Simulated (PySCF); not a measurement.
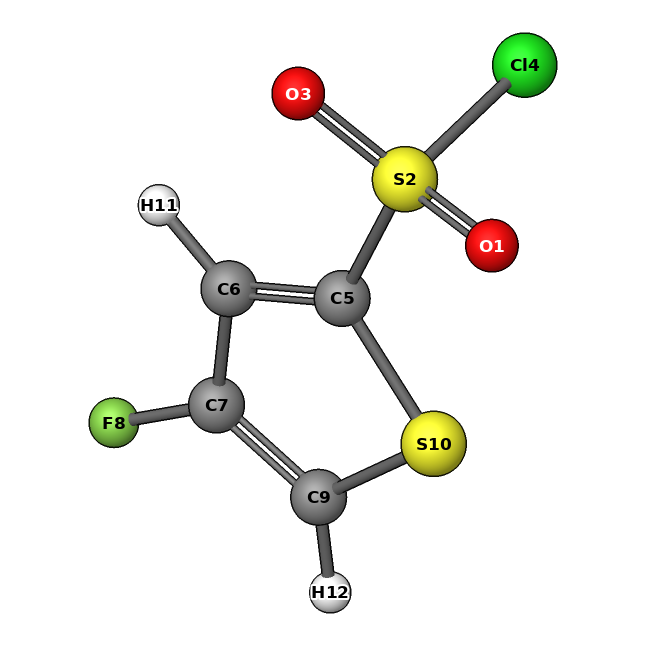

The questions are on isotropic NMR shieldings of the S atoms. The computed structure is the end point of a GFN2-xTB optimisation. No frequency run is at hand to confirm it as a minimum. Level of theory: GIAO PBE0/pcSseg-1 NMR shielding, non-relativistic, gas phase (PySCF 2.14.0).

Give the isotropic NMR shieldings of the S atoms atom by atom.

```json
{"atom": "S2", "σ (ppm)": "199.0"}
{"atom": "S10", "σ (ppm)": "308.4"}
```

The PBE0/pcSseg-1 NMR shielding run behind this (12 atoms in its input) took 1.9 min (wall time) on one thread (processor not recorded).
